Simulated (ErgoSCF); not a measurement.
**C2H2Cl (SMILES C=[C]Cl) at UOLYP/Turbomole-SV**

Aim: the vertical doublet–quartet gap of C2H2Cl at UOLYP/Turbomole-SV, from 2 runs. 

Program for the calculation: ErgoSCF 3.8.

6 further runs of the same task are left out: 1 that didn't finish, 5 set aside as unsound or not needed.

### 1 The molecule

C2H2Cl: 5 atoms, total charge 0, spin state doublet. SMILES: `C=[C]Cl`. The coordinates come from a GFN2-xTB relaxation.

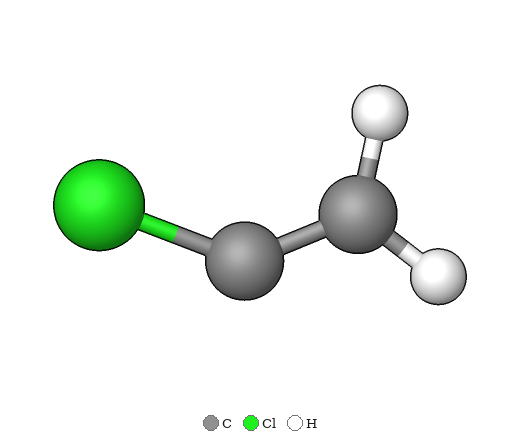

The structure, seen from a chosen angle (carbon grey, chlorine green, hydrogen white).

### 2 The energy at UOLYP/Turbomole-SV

Input file molecule.xyz:

```xyz
5

C      0.543300    -0.125680     0.133840
C     -0.747860    -0.264860     0.102550
Cl    -2.035240     0.544120    -0.547680
H      1.085600     0.686600    -0.348510
H      1.154190    -0.840180     0.659800
```

Command:

```console
$ ergo -m molecule.xyz -e 'set_nthreads("env")' -e 'scf.convergence_threshold = 1e-06' -e 'basis = "Turbomole-SV"' -e 'tmpdir = "."' -e 'scf.output_mulliken_pop = 1' -e 'scf.max_number_of_iterations = 150' -e 'spin_polarization = 1' -e 'run "OLYP"'
```

Standard output:

```text
[...]
INDF Weighted mixed functional:
[...]
INSC Energy   1 =       -299.27868243040
[...]
INDE PURIFICATION CONVERGED after 36 iterations
[...]
INDE PURIFICATION CONVERGED after 35 iterations
[...]
INDE PURIFICATION CONVERGED after 35 iterations
[...]
INDE E(LUMO) - E(HOMO) <=          0.13217111224 =          3.59655920282 eV
[...]
INSC Energy  22 =       -537.25547208720  ( diff     -0.000000000514433 )
[...]
RESC CONVERGED after  22 iterations.
RESC FINAL ENERGY:       -537.25547208720
RESC FINAL <S2> =          0.75922723457
[...]
INSC SCF: dipole_moment_x [atomic units] =       0.33126886
INSC SCF: dipole_moment_y [atomic units] =       0.15036187
INSC SCF: dipole_moment_z [atomic units] =      -0.06733258
[...]
```

It took 14 s on 1 thread of Intel Xeon at 2.50GHz (Skylake/Cascade Lake), shared host; peak memory 0.27 GiB.

### 3 The quartet at the same level

Input file input.xyz:

```xyz
5

C      0.543300    -0.125680     0.133840
C     -0.747860    -0.264860     0.102550
Cl    -2.035240     0.544120    -0.547680
H      1.085600     0.686600    -0.348510
H      1.154190    -0.840180     0.659800
```

Command:

```console
$ ergo -m input.xyz -e 'set_nthreads("env")' -e 'tmpdir = "."' -e 'scf.output_mulliken_pop = 1' -e 'spin_polarization = 3' -e 'scf.max_number_of_iterations = 150' -e 'scf.convergence_threshold = 1e-06' -e 'basis = "Turbomole-SV"' -e 'run "OLYP"'
```

Standard output:

```text
[...]
INDF Weighted mixed functional:
[...]
INSC Energy   1 =       -299.30861107561
[...]
INDE PURIFICATION CONVERGED after 41 iterations
[...]
INDE PURIFICATION CONVERGED after 54 iterations
[...]
INDE PURIFICATION CONVERGED after 35 iterations
[...]
INDE E(LUMO) - E(HOMO) <=          0.15157365386 =          4.12452925955 eV
[...]
INSC Energy  27 =       -537.08504700094  ( diff     -0.000000000030127 )
[...]
RESC CONVERGED after  27 iterations.
RESC FINAL ENERGY:       -537.08504700094
RESC FINAL <S2> =          3.75579368196
[...]
INSC SCF: dipole_moment_x [atomic units] =       0.26245416
INSC SCF: dipole_moment_y [atomic units] =       0.19925535
INSC SCF: dipole_moment_z [atomic units] =      -0.10542539
[...]
```

Wall time 16 s (1 thread of Intel Xeon at 2.50GHz (Skylake/Cascade Lake), shared host); peak memory 0.27 GiB.

### 4 Results

At UOLYP/Turbomole-SV:

| quantity | value |
| --- | --- |
| doublet: total energy | -537.25547 Eh |
| doublet: dipole moment | 0.94 D |
| doublet: ⟨S²⟩ | 0.759 |
| quartet: total energy | -537.08505 Eh |
| quartet: dipole moment | 0.88 D |
| quartet: ⟨S²⟩ | 3.756 |
| vertical energy of the quartet above the doublet | 4.638 eV |

At this shape the quartet lies 4.64 eV (107 kcal/mol) above the doublet. Mulliken charges (quartet) run from -0.15 on C2 to +0.10 on Cl3; they depend strongly on the basis.
